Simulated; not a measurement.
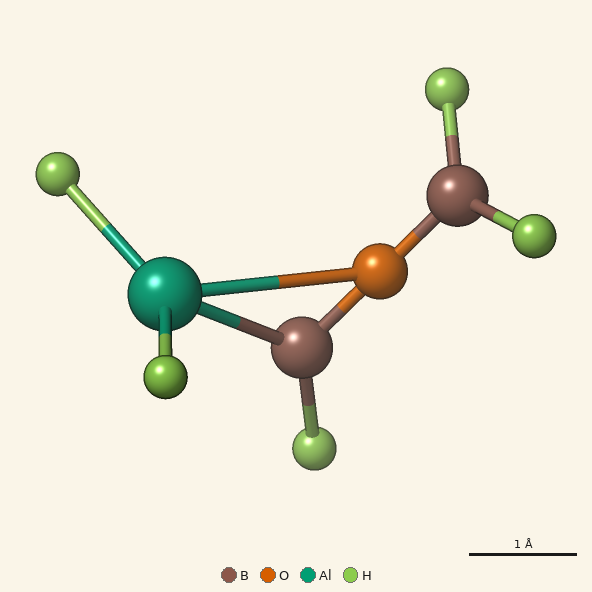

The structure as it stands in the input.

Input file:

```yaml
crystal:
  periodic: [false, false, false]
  atoms:
    - {symbol: B, position_ang: [0.930989, 1.121405, -0.470248]}
    - {symbol: O, position_ang: [0.630645, 0.133904, -0.272124]}
    - {symbol: B, position_ang: [0.333891, -0.866786, -0.084465]}
    - {symbol: Al, position_ang: [-1.272682, -0.573866, 0.580299]}
    - {symbol: H, position_ang: [0.607541, 1.475282, -1.596574]}
    - {symbol: H, position_ang: [1.504273, 1.621025, 0.488901]}
    - {symbol: H, position_ang: [1.035318, -1.941963, -0.315587]}
    - {symbol: H, position_ang: [-1.289551, -0.469263, 2.179953]}
    - {symbol: H, position_ang: [-2.480425, -0.499739, -0.510156]}
basis:
  gaussian: {orbitals: def2-SVP}
hamiltonian: {xc: pbe, dispersion: d4}
relax: {f_tol: 0.03, max_steps: 250}
```

It was started with:

```sh
dft run in.yaml --threads 2 --pin off --events-out ev --progress --plain --max-ram 4352MiB
```

Output (its end):

```
mean field -10065.11963713 eV, -369.8863242813 hartree, gradient 1.3e-5 eV, S^2 0.000000; 1 other end points of the search recorded, 0 dependent functions left out
the calculation of the forces begins
reference -10065.11968253 eV, -369.8863259497 hartree; 18, 18 occupied and 67, 67 virtual orbitals, 934 factors
Total energy: -10065.25237107 eV, -369.8912021636 hartree
Atom 0 at     1.426907     1.454146    -0.698679 Å, force     0.000734     0.000682     0.000748 eV/Å
Atom 1 at     0.842009     0.290062    -0.377710 Å, force    -0.015305    -0.021174     0.004897 eV/Å
Atom 2 at     0.236453    -0.868717    -0.052504 Å, force     0.000837    -0.012415     0.006151 eV/Å
Atom 3 at    -1.737168    -0.933788     0.803706 Å, force     0.005442     0.000525    -0.002831 eV/Å
Atom 4 at     1.244526     1.899974    -1.816249 Å, force     0.004397     0.008984    -0.014609 eV/Å
Atom 5 at     2.101464     2.011156     0.147340 Å, force     0.010593     0.010199     0.006644 eV/Å
Atom 6 at     0.892773    -1.882935    -0.279485 Å, force    -0.003856     0.015110    -0.002180 eV/Å
Atom 7 at    -1.959218    -0.930357     2.397336 Å, force    -0.000829    -0.000567     0.000648 eV/Å
Atom 8 at    -3.047748    -1.039543    -0.123755 Å, force    -0.002013    -0.001343     0.000531 eV/Å
Dipole moment:     0.051472    -0.032034    -0.020286 e Å
```

Timing: the run behind this (9 atoms in its input) took 19 s (wall time) on 2 threads of Intel Xeon Platinum 8259CL. The host was shared, and the program was a development build.
